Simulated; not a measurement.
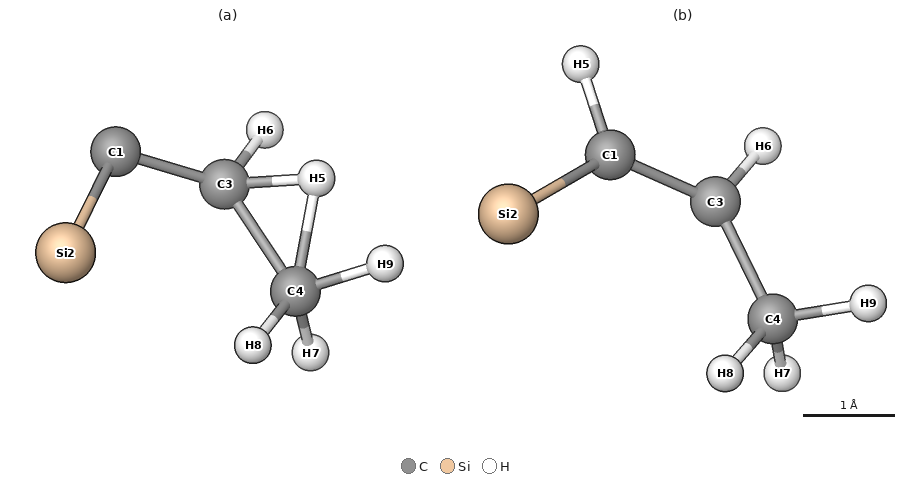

The structure of C3H5Si (charge +1) before (left) and after (right) a relaxation, at one scale.

A ball-and-stick model, seen from a free direction.



Method: RKS PBE-D4/def2-SVP. (force threshold 0.03 eV/Å; at most 250 steps)

Q: What changed between the two?

A: Over 25 geometry steps the energy falls by 558.4 kJ/mol. Largest force component: 4.9 eV/Å at the start, 0.019 eV/Å at the end. H5 moves most after the best rigid fit: 2.46 Å. By element the largest moves are H 2.46 Å, Si 0.45 Å, C 0.45 Å. Some distances before and after: C4–H5 1.273 → 3.524 Å, C1–H5 2.248 → 1.117 Å, C3–H5 1.060 → 2.132 Å, C1–C3 1.360 → 1.384 Å. New bonds form, among them: C1–H5 (2.25 → 1.12 Å). Bonds break, among them: C3–H5 (1.06 → 2.13 Å), C4–H5 (1.27 → 3.52 Å). Bond angles that change, for instance: Si2–C1–C3 112.8° → 131.5°, H7–C4–H9 106.7° → 103.6°, C1–C3–C4 124.4° → 127.1°.

The run behind this (9 atoms in its input) needed 31 s (wall time) on 2 threads of Arm Neoverse V2. Command: `dft run in.yaml --threads 2 --pin off --events-out ev --progress --plain --max-ram 4352MiB`. The host was shared with other jobs. The program was a development build.
